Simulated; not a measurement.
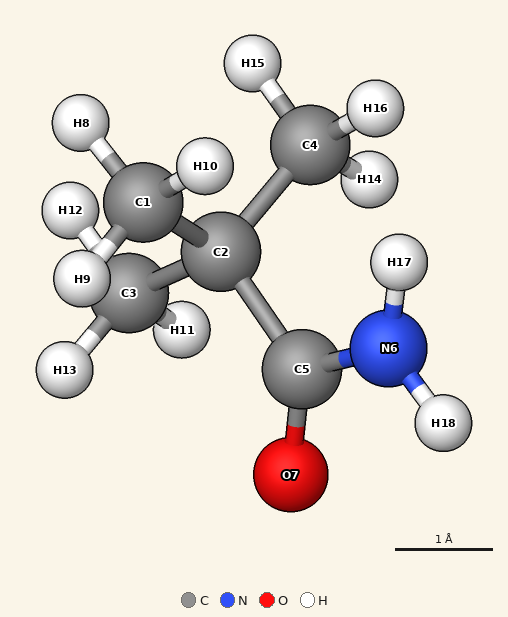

Fig. 1: The structure as given in the input (ball-and-stick view, seen at a tilt; atoms are numbered from 1 in the order of the input). Bond lengths as drawn: C–C 1.52 to 1.53 Å, C–H 1.09 Å, C–N 1.36 Å, C–O 1.21 Å and H–N 1.00 Å.

**Single-point calculation, with input and output: C$_{5}$H$_{11}$NO**

The run: single-point calculation of C$_{5}$H$_{11}$NO (pivalamide), SMILES CC(C)(C)C(N)=O. Method and program: PBE/6-31G*, RKS.

The geometry comes from this level: PBE0-D4/def2-TZVP.

**Input**
```yaml
crystal:
  periodic: [false, false, false]
  atoms:
    - {symbol: C, position_ang: [0.918060, 0.700260, 0.996660]}
    - {symbol: C, position_ang: [0.192170, -0.181260, -0.022070]}
    - {symbol: C, position_ang: [1.208200, -1.020090, -0.784020]}
    - {symbol: C, position_ang: [-0.797590, -1.102890, 0.694390]}
    - {symbol: C, position_ang: [-0.562240, 0.700160, -1.026400]}
    - {symbol: N, position_ang: [-1.501100, 1.525570, -0.497840]}
    - {symbol: O, position_ang: [-0.347760, 0.672000, -2.220030]}
    - {symbol: H, position_ang: [1.509780, 0.074700, 1.669990]}
    - {symbol: H, position_ang: [1.596660, 1.397820, 0.500400]}
    - {symbol: H, position_ang: [0.228230, 1.282520, 1.612750]}
    - {symbol: H, position_ang: [0.718610, -1.650840, -1.526710]}
    - {symbol: H, position_ang: [1.755670, -1.658930, -0.086270]}
    - {symbol: H, position_ang: [1.921760, -0.387790, -1.313600]}
    - {symbol: H, position_ang: [-1.354060, -1.713230, -0.020580]}
    - {symbol: H, position_ang: [-0.256340, -1.776160, 1.364200]}
    - {symbol: H, position_ang: [-1.520540, -0.549250, 1.298660]}
    - {symbol: H, position_ang: [-1.692860, 1.569210, 0.484550]}
    - {symbol: H, position_ang: [-2.016650, 2.118190, -1.124070]}
basis:
  gaussian: {orbitals: 6-31G_st_-spherical.json}
total_charge: 0
hamiltonian: {xc: {name: PBE}}
accuracy: high
output: {orbitals: {seedname: orbitals}}
```

Hardware: 1 thread of Arm Neoverse V1, 24 GiB of memory available, shared host.

Launch command:
```bash
dft run in.yaml --threads 1 --pin off --max-ram 3480MiB --events-out events.jsonl --progress --plain --runs-dir runs
```

**Output**
```
Functional definition: PBE
  name "PBE"
  parameter kappa = 0.804
  parameter beta = 0.06672455060314922
  exchange = pbe_x(kappa = kappa, mu = beta*pi^2/3)
  correlation = pbe_c(beta = beta)
3081 factors; integrals over basis functions are off by at most 3.2e-9 eV
mean field evaluation 1: about -8874.2163 eV, gradient 8.6e1 eV
mean field evaluation 2: about -8850.1980 eV, gradient 1.3e2 eV
mean field evaluation 4: about -8890.3904 eV, gradient 9.2e0 eV
mean field evaluation 8: about -8890.5457 eV, gradient 8.8e-1 eV
mean field evaluation 16: about -8890.5476 eV, gradient 4.7e-5 eV
mean field -8890.54758510 eV, -326.7215975228 hartree, gradient 7.2e-8 eV, S^2 0.000000; 0 other end points of the search recorded, 0 dependent functions left out
reference -8890.54758791 eV, -326.7215976259 hartree; 28, 28 occupied and 92, 92 virtual orbitals, 3081 factors
Total energy: -8890.54758791 eV, -326.7215976259 hartree
```

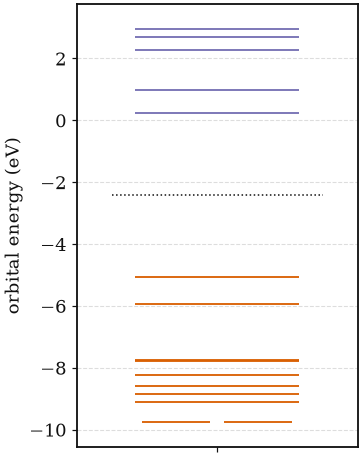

Fig. 2: Orbital energies near the frontier; the dotted line parts filled from empty levels, and levels within 0.02 eV of each other stand side by side. Highest filled −5.07 eV, lowest empty 0.23 eV, 5.30 eV apart.

**Key numbers**

```tsv
quantity	value
outcome	converged
total energy	−326.721598 hartree
basis functions	120
SCF solution under orbital rotations	stable
HOMO	−5.07 eV
LUMO	0.23 eV
wall time	20 s
peak memory	0.45 GiB
```
